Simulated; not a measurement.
# CaC: one candidate structure, part 2 of 4

Where does CaC go from the start given, FeB type (Pnma, No. 62)?

DFT PBE, scalar-relativistic, plane waves, PAW.

**3. A loose first relaxation (candidate A)**

input.yaml, as its differences from that of step 2:

```diff
@@ -17,3 +17,3 @@
 kpoints:
-  mp_grid: { grid: [4, 6, 4] }
+  mp_grid: { grid: [4, 4, 4] }
 hamiltonian:
@@ -27 +27,6 @@
   eigenvalues: true
+relax:
+  adjacent_minimum: "off"
+  f_tol: 0.04
+  max_steps: 70
+  cell: { stress_tol: 0.4 }
```

Run with:

```console
$ dft run input.yaml --threads 1 --pin off --max-ram 2560MiB --backend cpu --events-out ev --progress --plain --runs-dir out
```

The log of the run:

```text
Warning: RAYON_NUM_THREADS=1 ignored (pool sized by the plan → 1); use --threads N
Engine: dft, x86_64-unknown-linux-gnu
Pseudopotentials: kind: paw
Pseudopotential: Ca, paw, valence charge 10, recommended cutoff 420 eV (normal), Ca.paw
Pseudopotential: C, paw, valence charge 4, recommended cutoff 420 eV (normal), C.paw
Functional definition: PBE
  parameter kappa = 0.804
  parameter beta = 0.06672455060314922
  exchange = pbe_x(kappa = kappa, mu = beta*pi^2/3)
  correlation = pbe_c(beta = beta)
Crystal: 8 atoms, lattice volume = 149.825 Å³
Basis set: ecut = 420 eV, 2917 PW (Γ), exchange–correlation on 100×54×72 points (8 copies of the dense FFT grid, shifted against one another)
Bands: 36, of which v1, the nominal top of the filled ones, is band 28 counted from 1 (27 counted from 0)
Symmetry: 8 space group operations
Space group: Pnma (ITA 62), of the structure as read, at distance tolerance 5.3e-5 Å
k-points: 27 of 64
Non-local potential: Ca, projectors of the file, l = 0: 3, l = 1: 2, l = 2: 2
Non-local potential: C, projectors of the file, l = 0: 2, l = 1: 2, l = 2: 1
PAW form: soft (Blöchl's): semilocal exchange-correlation on the pseudo side does not see the compensation charge
PAW one-centre angular grid: Ca, 110 points (default); XC on 64 Gauss nodes
PAW one-centre angular grid: C, 110 points (default); XC on 64 Gauss nodes
Initial density: superposition of atomic densities (neutral atoms: chi_scale 0, normalization atom), corrected by the library's trained network
Initial wavefunctions: pseudopotential atomic-orbital guess
Functional: x = pbe(κ = 0.804, μ = 0.2195149727645171), c = pbe(β = 0.06672455060314922)
SCF iter   1: F=—  HF=-8263.545996 eV  |F-HF|=—  |Δ(HF+E_count)|=         —  Δρ=3.87e-3  dr2=2.45e-2  ethr=1.77e-3  ⟨swp⟩=8.3  Hψ=4550  notcnv=0
preconditioner: auto → Kerker (q_TF=auto, 2.316 Å⁻¹)  [metal: Δε(μ)=0.022 eV  Ē_g=6.002 eV  σ=0.100 eV  W_gap=0.12  n_scr=32 (ndim 8)  ℏωp=14.9 eV  f_vac=0.000  D(μ)=3.68/eV (n_scr^D=24)]
SCF iter   2: F=—  HF=-8263.544768 eV  |F-HF|=—  |Δ(HF+E_count)|=   1.23e-3  Δρ=2.09e-3  dr2=8.87e-3  ethr=4.38e-5  ⟨swp⟩=1.2  Hψ=1196  notcnv=0
SCF iter   3: F=—  HF=-8263.543923 eV  |F-HF|=—  |Δ(HF+E_count)|=   8.45e-4  Δρ=4.90e-4  dr2=8.89e-4  ethr=1.58e-5  ⟨swp⟩=2.1  Hψ=1175  notcnv=0
SCF iter   4: F=—  HF=-8263.543868 eV  |F-HF|=—  |Δ(HF+E_count)|=   5.42e-5  Δρ=1.81e-4  dr2=8.85e-5  ethr=1.59e-6  ⟨swp⟩=2.2  Hψ=1199  notcnv=0
SCF iter   5: F=—  HF=-8263.543951 eV  |F-HF|=—  |Δ(HF+E_count)|=   8.28e-5  Δρ=4.44e-5  dr2=3.09e-6  ethr=1.58e-7  ⟨swp⟩=3.0  Hψ=1607  notcnv=0
SCF iter   6: F=—  HF=-8263.543952 eV  |F-HF|=—  |Δ(HF+E_count)|=   8.09e-7  Δρ=1.09e-5  dr2=2.60e-7  ethr=5.51e-9  ⟨swp⟩=2.7  Hψ=1516  notcnv=0
SCF iter   7: F=-8263.543952 eV  HF=-8263.543952 eV  |F-HF|=6.38e-10  |Δ(HF+E_count)|=   4.24e-8  Δρ=3.48e-6  dr2=2.27e-8  ethr=1.79e-10  ⟨swp⟩=9.0  Hψ=4228  notcnv=0
SCF 1 converged in 7 iterations: F = -8263.543952 eV  dr2 = 2.27e-8
relax step   1: F+E_penalty+E_count = -8263.54395203 eV  Δ(F+E_penalty+E_count) = +0.000e0 eV  max|allowed force component| = 8.734e-1 eV/Å  Δτ_max = 0.0000 Å  P = -12.555 GPa  Ω = 149.825 Å³  (7 SCF iters, dr2 threshold 1.00e-7 eV, accepted)
Crystal: 8 atoms, lattice volume = 132.712 Å³
Basis set: ecut = 420 eV, 2595 PW (Γ), exchange–correlation on 100×54×72 points (8 copies of the dense FFT grid, shifted against one another)
Initial density: handed on by an earlier stage of this run
Initial wavefunctions: those handed on with the density
iter 1 solved again at ethr=1.95e-4 eV; its pass at ethr=3.10e-3 eV (dr2=1.09e-1 eV) is discarded
SCF iter   1: F=—  HF=-8265.066520 eV  |F-HF|=—  |Δ(HF+E_count)|=         —  Δρ=9.26e-3  dr2=1.09e-1  ethr=1.95e-4  ⟨swp⟩=1.0  Hψ=5406  notcnv=0
preconditioner: auto → Kerker (q_TF=auto, 2.363 Å⁻¹)  [metal: Δε(μ)=0.086 eV  Ē_g=15.117 eV  σ=0.100 eV  W_gap=0.42  n_scr=32 (ndim 8)  ℏωp=22.3 eV  f_vac=0.000  D(μ)=3.60/eV (n_scr^D=24)]
SCF iter   2: F=—  HF=-8265.046494 eV  |F-HF|=—  |Δ(HF+E_count)|=   2.00e-2  Δρ=4.68e-3  dr2=3.29e-2  ethr=1.95e-4  ⟨swp⟩=1.1  Hψ=986  notcnv=0
SCF iter   3: F=—  HF=-8265.039799 eV  |F-HF|=—  |Δ(HF+E_count)|=   6.70e-3  Δρ=1.13e-3  dr2=3.36e-3  ethr=5.88e-5  ⟨swp⟩=2.6  Hψ=1524  notcnv=0
SCF iter   4: F=—  HF=-8265.039578 eV  |F-HF|=—  |Δ(HF+E_count)|=   2.20e-4  Δρ=3.85e-4  dr2=3.39e-4  ethr=6.00e-6  ⟨swp⟩=2.7  Hψ=1404  notcnv=0
SCF iter   5: F=—  HF=-8265.039572 eV  |F-HF|=—  |Δ(HF+E_count)|=   6.34e-6  Δρ=1.09e-4  dr2=2.56e-5  ethr=6.05e-7  ⟨swp⟩=3.0  Hψ=1678  notcnv=0
SCF iter   6: F=—  HF=-8265.039577 eV  |F-HF|=—  |Δ(HF+E_count)|=   5.30e-6  Δρ=2.64e-5  dr2=8.74e-7  ethr=4.57e-8  ⟨swp⟩=2.1  Hψ=1247  notcnv=0
SCF iter   7: F=-8265.039578 eV  HF=-8265.039578 eV  |F-HF|=1.84e-8  |Δ(HF+E_count)|=   3.78e-7  Δρ=7.99e-6  dr2=8.39e-8  ethr=1.43e-9  ⟨swp⟩=6.3  Hψ=4112  notcnv=0
SCF 2 converged in 7 iterations: F = -8265.039578 eV  dr2 = 8.39e-8
relax step   2: F+E_penalty+E_count = -8265.03957786 eV  Δ(F+E_penalty+E_count) = -1.496e0 eV  max|allowed force component| = 5.572e-1 eV/Å  Δτ_max = 0.0577 Å  P = -8.198 GPa  Ω = 132.712 Å³  energy of the carried Pulay correction = +1.524e-2 eV  (7 SCF iters, dr2 threshold 8.00e-7 eV, accepted)
Crystal: 8 atoms, lattice volume = 123.284 Å³
Basis set: ecut = 420 eV, 2425 PW (Γ), exchange–correlation on 100×54×72 points (8 copies of the dense FFT grid, shifted against one another)
iter 1 solved again at ethr=1.24e-4 eV; its pass at ethr=3.10e-3 eV (dr2=6.93e-2 eV) is discarded
SCF iter   1: F=—  HF=-8265.789786 eV  |F-HF|=—  |Δ(HF+E_count)|=         —  Δρ=8.32e-3  dr2=6.99e-2  ethr=1.24e-4  ⟨swp⟩=1.0  Hψ=5198  notcnv=0
preconditioner: auto → Kerker (q_TF=auto, 2.392 Å⁻¹)  [metal: Δε(μ)=0.088 eV  Ē_g=15.340 eV  σ=0.100 eV  W_gap=0.40  n_scr=32 (ndim 8)  ℏωp=23.2 eV  f_vac=0.000  D(μ)=2.64/eV (n_scr^D=12)]
SCF iter   2: F=—  HF=-8265.774314 eV  |F-HF|=—  |Δ(HF+E_count)|=   1.55e-2  Δρ=4.10e-3  dr2=1.96e-2  ethr=1.24e-4  ⟨swp⟩=1.0  Hψ=972  notcnv=0
SCF iter   3: F=—  HF=-8265.769332 eV  |F-HF|=—  |Δ(HF+E_count)|=   4.98e-3  Δρ=8.09e-4  dr2=9.25e-4  ethr=3.50e-5  ⟨swp⟩=2.0  Hψ=1284  notcnv=0
SCF iter   4: F=—  HF=-8265.769380 eV  |F-HF|=—  |Δ(HF+E_count)|=   4.81e-5  Δρ=2.81e-4  dr2=1.54e-4  ethr=1.65e-6  ⟨swp⟩=2.2  Hψ=1165  notcnv=0
SCF iter   5: F=—  HF=-8265.769385 eV  |F-HF|=—  |Δ(HF+E_count)|=   4.72e-6  Δρ=8.17e-5  dr2=1.48e-5  ethr=2.75e-7  ⟨swp⟩=2.9  Hψ=1642  notcnv=0
SCF iter   6: F=-8265.769386 eV  HF=-8265.769386 eV  |F-HF|=4.98e-8  |Δ(HF+E_count)|=   1.39e-6  Δρ=2.29e-5  dr2=6.45e-7  ethr=1.43e-9  ⟨swp⟩=4.6  Hψ=4421  notcnv=0
SCF 3 converged in 6 iterations: F = -8265.769386 eV  dr2 = 6.45e-7
relax step   3: F+E_penalty+E_count = -8265.76938607 eV  Δ(F+E_penalty+E_count) = -7.298e-1 eV  max|allowed force component| = 1.897e-1 eV/Å  Δτ_max = 0.0551 Å  P = -4.972 GPa  Ω = 123.284 Å³  energy of the carried Pulay correction = +2.446e-2 eV  (6 SCF iters, dr2 threshold 8.00e-7 eV, accepted)
[... from here on, the SCF cycles and remarks between the steps are left out ...]
relax step   4: F+E_penalty+E_count = -8266.26646320 eV  Δ(F+E_penalty+E_count) = -4.971e-1 eV  max|allowed force component| = 7.812e-2 eV/Å  Δτ_max = 0.0262 Å  P = -2.853 GPa  Ω = 116.957 Å³  energy of the carried Pulay correction = +3.101e-2 eV  (6 SCF iters, dr2 threshold 8.00e-7 eV, accepted)
relax step   5: F+E_penalty+E_count = -8266.62766620 eV  Δ(F+E_penalty+E_count) = -3.612e-1 eV  max|allowed force component| = 3.502e-1 eV/Å  Δτ_max = 0.0168 Å  P = -0.332 GPa  Ω = 111.826 Å³  energy of the carried Pulay correction = +3.656e-2 eV  (6 SCF iters, dr2 threshold 8.00e-7 eV, accepted)
relax step   6: F+E_penalty+E_count = -8266.69436009 eV  Δ(F+E_penalty+E_count) = -6.669e-2 eV  max|allowed force component| = 3.340e-1 eV/Å  Δτ_max = 0.0784 Å  P = +2.862 GPa  Ω = 109.132 Å³  energy of the carried Pulay correction = +3.956e-2 eV  (6 SCF iters, dr2 threshold 8.00e-7 eV, accepted)
relax step   7: F+E_penalty+E_count = -8266.78377984 eV  Δ(F+E_penalty+E_count) = -8.942e-2 eV  max|allowed force component| = 1.851e-1 eV/Å  Δτ_max = 0.0610 Å  P = +0.681 GPa  Ω = 112.615 Å³  energy of the carried Pulay correction = +3.570e-2 eV  (6 SCF iters, dr2 threshold 8.00e-7 eV, accepted)
relax step   8: F+E_penalty+E_count = -8266.97271354 eV  Δ(F+E_penalty+E_count) = -1.889e-1 eV  max|allowed force component| = 2.420e-1 eV/Å  Δτ_max = 0.0744 Å  P = +0.804 GPa  Ω = 116.127 Å³  energy of the carried Pulay correction = +3.190e-2 eV  (7 SCF iters, dr2 threshold 8.00e-7 eV, accepted)
relax step   9: F+E_penalty+E_count = -8267.32778859 eV  Δ(F+E_penalty+E_count) = -3.551e-1 eV  max|allowed force component| = 1.792e-1 eV/Å  Δτ_max = 0.1154 Å  P = +0.886 GPa  Ω = 120.421 Å³  energy of the carried Pulay correction = +2.739e-2 eV  (7 SCF iters, dr2 threshold 8.00e-7 eV, accepted)
relax step  10: F+E_penalty+E_count = -8267.75409402 eV  Δ(F+E_penalty+E_count) = -4.263e-1 eV  max|allowed force component| = 1.973e-1 eV/Å  Δτ_max = 0.0503 Å  P = +1.624 GPa  Ω = 122.235 Å³  energy of the carried Pulay correction = +2.553e-2 eV  (6 SCF iters, dr2 threshold 8.00e-7 eV, accepted)
relax step  11: F+E_penalty+E_count = -8268.09649466 eV  Δ(F+E_penalty+E_count) = -3.424e-1 eV  max|allowed force component| = 1.215e-1 eV/Å  Δτ_max = 0.0311 Å  P = +2.688 GPa  Ω = 123.528 Å³  energy of the carried Pulay correction = +2.422e-2 eV  (6 SCF iters, dr2 threshold 8.00e-7 eV, accepted)
relax step  12: F+E_penalty+E_count = -8268.24905423 eV  Δ(F+E_penalty+E_count) = -1.526e-1 eV  max|allowed force component| = 2.975e-1 eV/Å  Δτ_max = 0.0328 Å  P = +0.194 GPa  Ω = 127.860 Å³  energy of the carried Pulay correction = +1.991e-2 eV  (6 SCF iters, dr2 threshold 8.00e-7 eV, accepted)
relax step  13: F+E_penalty+E_count = -8268.28856519 eV  Δ(F+E_penalty+E_count) = -3.951e-2 eV  max|allowed force component| = 3.131e-1 eV/Å  Δτ_max = 0.1206 Å  P = +0.599 GPa  Ω = 128.202 Å³  energy of the carried Pulay correction = +1.957e-2 eV  (6 SCF iters, dr2 threshold 8.00e-7 eV, accepted)
relax step  14: F+E_penalty+E_count = -8268.23501741 eV  Δ(F+E_penalty+E_count) = +5.355e-2 eV  max|allowed force component| = 3.810e-1 eV/Å  Δτ_max = 0.0805 Å  P = -1.280 GPa  Ω = 131.731 Å³  energy of the carried Pulay correction = +1.617e-2 eV  (6 SCF iters, dr2 threshold 8.00e-7 eV, rejected (line search))
relax step  15: F+E_penalty+E_count = -8268.31093110 eV  Δ(F+E_penalty+E_count) = -2.237e-2 eV  max|allowed force component| = 1.953e-1 eV/Å  Δτ_max = 0.0256 Å  P = -0.082 GPa  Ω = 129.555 Å³  energy of the carried Pulay correction = +1.826e-2 eV  (8 SCF iters, accepted)
relax step  16: F+E_penalty+E_count = -8268.31901621 eV  Δ(F+E_penalty+E_count) = -8.085e-3 eV  max|allowed force component| = 2.283e-2 eV/Å  Δτ_max = 0.0216 Å  P = +0.054 GPa  Ω = 129.060 Å³  energy of the carried Pulay correction = +1.874e-2 eV  (5 SCF iters, dr2 threshold 8.00e-7 eV, accepted)
relax step  17: F+E_penalty+E_count = -8268.50183206 eV  Δ(F+E_penalty+E_count) = -1.828e-1 eV  max|allowed force component| = 3.217e-2 eV/Å  Δτ_max = 0.0000 Å  P = +1.234 GPa  Ω = 129.060 Å³  stress off target by 3.70e0 GPa  SCF on the basis re-selected at this cell (its energy is not comparable with the rows above)  (6 SCF iters)
relax step  18: F+E_penalty+E_count = -8268.55197027 eV  Δ(F+E_penalty+E_count) = -5.014e-2 eV  max|allowed force component| = 6.736e-2 eV/Å  Δτ_max = 0.0127 Å  P = +0.325 GPa  Ω = 131.234 Å³  energy of the carried Pulay correction = -2.340e-3 eV  (6 SCF iters, dr2 threshold 8.00e-7 eV, accepted)
relax step  19: F+E_penalty+E_count = -8268.56668764 eV  Δ(F+E_penalty+E_count) = -1.472e-2 eV  max|allowed force component| = 4.231e-2 eV/Å  Δτ_max = 0.0144 Å  P = +0.007 GPa  Ω = 131.468 Å³  energy of the carried Pulay correction = -2.587e-3 eV  (5 SCF iters, dr2 threshold 8.00e-7 eV, accepted)
relax step  20: F+E_penalty+E_count = -8268.56359954 eV  Δ(F+E_penalty+E_count) = +3.088e-3 eV  max|allowed force component| = 1.132e-1 eV/Å  Δτ_max = 0.0439 Å  P = +0.135 GPa  Ω = 130.536 Å³  energy of the carried Pulay correction = -1.665e-3 eV  (6 SCF iters, dr2 threshold 5.86e-7 eV, rejected (line search))
relax step  21: F+E_penalty+E_count = -8268.57074401 eV  Δ(F+E_penalty+E_count) = -4.056e-3 eV  max|allowed force component| = 1.463e-2 eV/Å  Δτ_max = 0.0214 Å  P = +0.100 GPa  Ω = 130.971 Å³  energy of the carried Pulay correction = -2.113e-3 eV  (7 SCF iters, accepted)
Basis set: ecut = 420 eV, 2565 PW (Γ), exchange–correlation on 90×40×96 points (8 copies of the dense FFT grid, shifted against one another)
iter 1 solved again at ethr=8.39e-7 eV; its pass at ethr=3.10e-3 eV (dr2=4.70e-4 eV) is discarded
SCF iter   1: F=—  HF=-8268.575515 eV  |F-HF|=—  |Δ(HF+E_count)|=         —  Δρ=1.68e-4  dr2=5.05e-6  ethr=8.39e-7  ⟨swp⟩=3.0  Hψ=6790  notcnv=0
preconditioner: auto → Resta (q_TF=auto, 2.368 Å⁻¹)  ε∞=4.9  [insulator: Δε(μ)=0.102 eV  Ē_g=7.960 eV  σ=0.100 eV  W_gap=0.51  n_scr=22 (ndim 8)  ℏωp=15.8 eV  f_vac=0.000  D(μ)=1.79/eV (n_scr^D=8)  ε∞_Penn≈4.9]
SCF iter   2: F=—  HF=-8268.575602 eV  |F-HF|=—  |Δ(HF+E_count)|=   8.73e-5  Δρ=8.84e-5  dr2=1.13e-6  ethr=9.01e-9  ⟨swp⟩=2.1  Hψ=1580  notcnv=0
SCF iter   3: F=—  HF=-8268.575611 eV  |F-HF|=—  |Δ(HF+E_count)|=   9.11e-6  Δρ=1.69e-5  dr2=9.96e-8  ethr=2.01e-9  ⟨swp⟩=2.0  Hψ=1298  notcnv=0
SCF iter   4: F=-8268.575611 eV  HF=-8268.575611 eV  |F-HF|=9.95e-10  |Δ(HF+E_count)|=   2.93e-7  Δρ=1.32e-6  dr2=8.30e-10  ethr=9.14e-12  ⟨swp⟩=5.1  Hψ=4495  notcnv=0
SCF 22 converged in 4 iterations: F = -8268.575611 eV  dr2 = 8.30e-10
relax step  22: F+E_penalty+E_count = -8268.57561131 eV  Δ(F+E_penalty+E_count) = -4.867e-3 eV  max|allowed force component| = 1.480e-2 eV/Å  Δτ_max = 0.0000 Å  P = +0.140 GPa  Ω = 130.971 Å³  stress off target by 2.56e-1 GPa  SCF on the basis re-selected at this cell (its energy is not comparable with the rows above)  (4 SCF iters)
basis re-selected at this cell: Δ(F+E_penalty+E_count) = -4.867e-3 eV, ΔP = +0.041 GPa vs the last step (what re-selecting the basis moved, of the pressure what is left beyond the Pulay correction that the steps carried, after the strain that the cell walked since its last selection, with what the two solves' SCF thresholds leave and, on support functions, any second-order correction that the steps lacked; it is no measure of the basis error at this ecutwfc). The dense FFT grid was sized anew with the basis: this SCF ran on 45×20×48 points, the steps before it on 48×20×48, so part of this shift can come from that change (see relax.cell in the input reference). This SCF's stress stands 2.56e-1 GPa from its target on what of the cell is left free (relax.cell.stress_tol is 4.00e-1 GPa) and its largest allowed force component is 1.48e-2 eV/Å (relax.f_tol is 4.00e-2 eV/Å): within both
SCF converged after 4 iterations
Free energy (F): -8268.575611 eV
Harris-Foulkes:  -8268.575611 eV  (|F-HF|=9.95e-10)
Internal energy: -8268.566670 eV  (E = F + TS)
E sigma→0 (E₀):  -8268.571140 eV
Entropy (-TS):   -0.008942 eV (-1.118 meV/atom)
Fermi energy:    9.335777 eV
--- Per-component energies (eV) ---
  E_band       = -486.786968
  E_kinetic    = 1473.351093
  E_local      = -3350.144711  (includes V_loc(G=0)·N_el)
  E_nonlocal   = 361.076265
  E_hartree    = 1118.929262
  E_xc         = -743.078366
  E_vxc        = -925.808137  (∫ρ·V_xc dr)
  E_paw        = -3829.088183  (= ΣΔE_a)
  E_vpaw       = -283.120465  (= ΣTr[D̂ρ^β])
  E_aug_tail   = 0.000002  (compensation charges beyond the density's cutoff)
  E_ewald      = -3299.612033
  E_smearing   = -0.008942  (= −TS)
  E_closure    = -0.000000  (closes the sum)
  Σ components = -8268.575611   (vs F -8268.575611, Δ=0.00e0)
--- Forces (eV/Å), atoms counted from 1 ---
  atom   1  Ca    -0.01479987    -0.00000000    -0.00186628
  atom   2  Ca     0.01479987     0.00000000     0.00186628
  atom   3  Ca     0.01479987    -0.00000000    -0.00186628
  atom   4  Ca    -0.01479987     0.00000000     0.00186628
  atom   5  C      0.01339424    -0.00000000     0.01382288
  atom   6  C     -0.01339424     0.00000000    -0.01382288
  atom   7  C     -0.01339424    -0.00000000     0.01382288
  atom   8  C      0.01339424     0.00000000    -0.01382288
  max |Σ_I F_I| component: 3.47e-18 eV/Å
--- Stress (GPa, compression-positive) ---
       -0.015446      -0.000000       0.000000
       -0.000000       0.180967      -0.000000
        0.000000      -0.000000       0.255606
  P = ⅓ Tr σ = 0.1404 GPa (1.404 kbar)
--- Band table (eV; the first three rows and the last of 27) ---
  k-point 0: bands = ["-31.8992", "-31.8823", "-31.8660", "-31.8530", "-13.2661", "-13.0816", "-13.0192", "-12.9731", "-12.8002", "-12.7845", "-12.7612", "-12.7570", "-12.2765", "-12.2612", "-12.2526", "-12.2426", "-6.8326", "-6.2093", "2.3076", "2.7999", "3.4703", "3.5308", "3.6417", "3.9048", "6.2791", "8.3504", "8.8631", "9.1469", "9.5525", "10.1275", "10.2279", "10.7093", "10.7687", "11.0976", "12.1264", "12.3750"]
  k-point 1: bands = ["-31.8967", "-31.8848", "-31.8641", "-31.8549", "-13.2348", "-13.1046", "-12.9983", "-12.9418", "-12.8448", "-12.8067", "-12.7603", "-12.7578", "-12.2743", "-12.2635", "-12.2511", "-12.2440", "-6.7420", "-6.3017", "2.4468", "2.9363", "3.2549", "3.5469", "3.6251", "3.7201", "6.6668", "8.3061", "8.7436", "8.9813", "9.5284", "10.0573", "10.1880", "10.2019", "11.0591", "11.5197", "11.9173", "12.7091"]
  k-point 2: bands = ["-31.8908", "-31.8908", "-31.8595", "-31.8595", "-13.1653", "-13.1653", "-12.9321", "-12.9321", "-12.8716", "-12.8716", "-12.7589", "-12.7589", "-12.2689", "-12.2689", "-12.2475", "-12.2475", "-6.5228", "-6.5228", "2.8063", "2.8063", "3.3174", "3.3174", "3.5857", "3.5857", "7.5584", "7.5584", "8.7564", "8.7564", "9.7779", "9.7779", "10.0930", "10.0930", "11.5348", "11.5348", "12.1863", "12.1863"]
  k-point 26: bands = ["-31.6292", "-31.6292", "-31.6292", "-31.6292", "-13.7694", "-13.7694", "-13.7694", "-13.7694", "-12.7208", "-12.7208", "-12.7208", "-12.7208", "-12.6479", "-12.6479", "-12.6479", "-12.6479", "-3.2979", "-3.2979", "-3.2979", "-3.2979", "5.4560", "5.4560", "5.4560", "5.4560", "6.7967", "6.7967", "6.7967", "6.7967", "10.3218", "10.3218", "10.3218", "10.3218", "12.7065", "12.7065", "12.7065", "12.7065"]
--- Relaxed structure (20 steps of the walk, 18 accepted, 2 SCFs on fresh bases) ---
  F+E_penalty+E_count = -8268.57561131 eV   max|allowed force component| = 1.480e-2 eV/Å   (the final SCF, on the basis selected at the relaxed cell)
  cell:  # Å, volume = 130.9707 Å³
    - [6.674909400608465, 0.0, 0.0]
    - [0.0, 2.773181655719954, 0.0]
    - [0.0, 0.0, 7.075389327189608]
  atoms:
    - { symbol: Ca, position: [0.21542704378936203, 0.25000000000000006, 0.2019673403734228] }
    - { symbol: Ca, position: [0.7845729562106377, 0.7500000000000001, 0.7980326596265771] }
    - { symbol: Ca, position: [0.2845729562106379, 0.7500000000000001, 0.7019673403734225] }
    - { symbol: Ca, position: [0.7154270437893622, 0.25000000000000006, 0.29803265962657727] }
    - { symbol: C, position: [0.027565549087010414, 0.25000000000000006, 0.5411904723508181] }
    - { symbol: C, position: [0.9724344509129892, 0.7500000000000001, 0.45880952764918187] }
    - { symbol: C, position: [0.47243445091298963, 0.7500000000000001, 0.0411904723508181] }
    - { symbol: C, position: [0.5275655490870104, 0.25000000000000006, 0.9588095276491818] }
```

It took 2.4 min on 1 thread of Intel Xeon Platinum 8488C (Sapphire Rapids), shared host; peak memory 0.46 GiB.

Relaxation path:

| step | E - E(step 1) (eV/cell) | largest force component (eV/Å) | pressure (GPa) | volume (Å³) |
| --- | --- | --- | --- | --- |
| 1 | 0.0000 | 0.8734 | -12.56 | 149.82 |
| 2 | -1.4956 | 0.5572 | -8.20 | 132.71 |
| 3 | -2.2254 | 0.1897 | -4.97 | 123.28 |
| 4 | -2.7225 | 0.0781 | -2.85 | 116.96 |
| 5 | -3.0837 | 0.3502 | -0.33 | 111.83 |
| 6 | -3.1504 | 0.3340 | 2.86 | 109.13 |
| 7 | -3.2398 | 0.1851 | 0.68 | 112.62 |
| 8 | -3.4288 | 0.2420 | 0.80 | 116.13 |
| 9 | -3.7838 | 0.1792 | 0.89 | 120.42 |
| 10 | -4.2101 | 0.1973 | 1.62 | 122.24 |
| 11 | -4.5525 | 0.1215 | 2.69 | 123.53 |
| 12 | -4.7051 | 0.2975 | 0.19 | 127.86 |
| 13 | -4.7446 | 0.3131 | 0.60 | 128.20 |
| 14 | -4.6911 | 0.3810 | -1.28 | 131.73 |
| 15 | -4.7670 | 0.1953 | -0.08 | 129.55 |
| 16 | -4.7751 | 0.0228 | 0.05 | 129.06 |
| 17 | -4.9579 | 0.0322 | 1.23 | 129.06 |
| 18 | -5.0080 | 0.0674 | 0.33 | 131.23 |
| 19 | -5.0227 | 0.0423 | 0.01 | 131.47 |
| 20 | -5.0196 | 0.1132 | 0.13 | 130.54 |
| 21 | -5.0268 | 0.0146 | 0.10 | 130.97 |
| 22 | -5.0317 | 0.0148 | 0.14 | 130.97 |

Step 1 is the start. Steps 17, 22 each repeat the geometry before them on a plane-wave basis chosen anew, so the energy can jump there without any move. Steps 14, 20 were tried and not accepted.

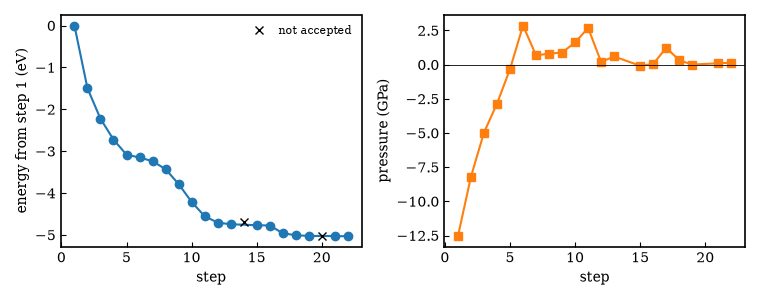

Energy and pressure along the relaxation.

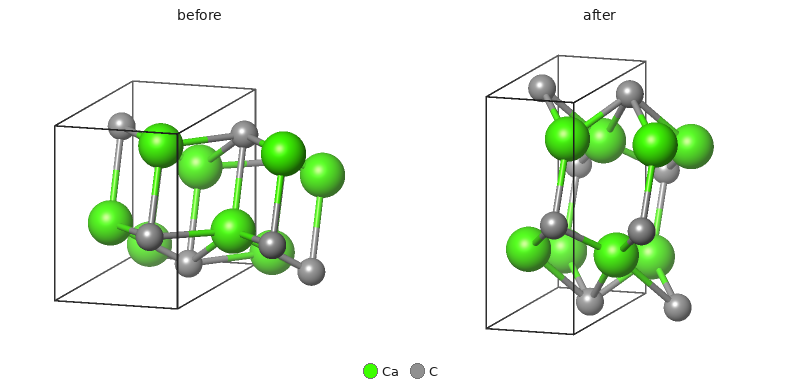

The structure before (left) and after (right) the relaxation, drawn at the same scale.

|  | before | after | change |
| --- | --- | --- | --- |
| a (Å) | 7.236 | 6.675 | -7.8 % |
| b (Å) | 3.879 | 2.773 | -28.5 % |
| c (Å) | 5.337 | 7.075 | +32.6 % |
| volume (Å³/atom) | 18.73 | 16.37 | -12.6 % |
| shortest distance (Å) | 2.327 | 1.548 | -33.4 % |
| space group (0.01 Å) | Pnma | Pnma | same |

Forces and stress were held to the start's 8 operations: a distortion of lower symmetry was not tested.

[end of part 2 of 4]
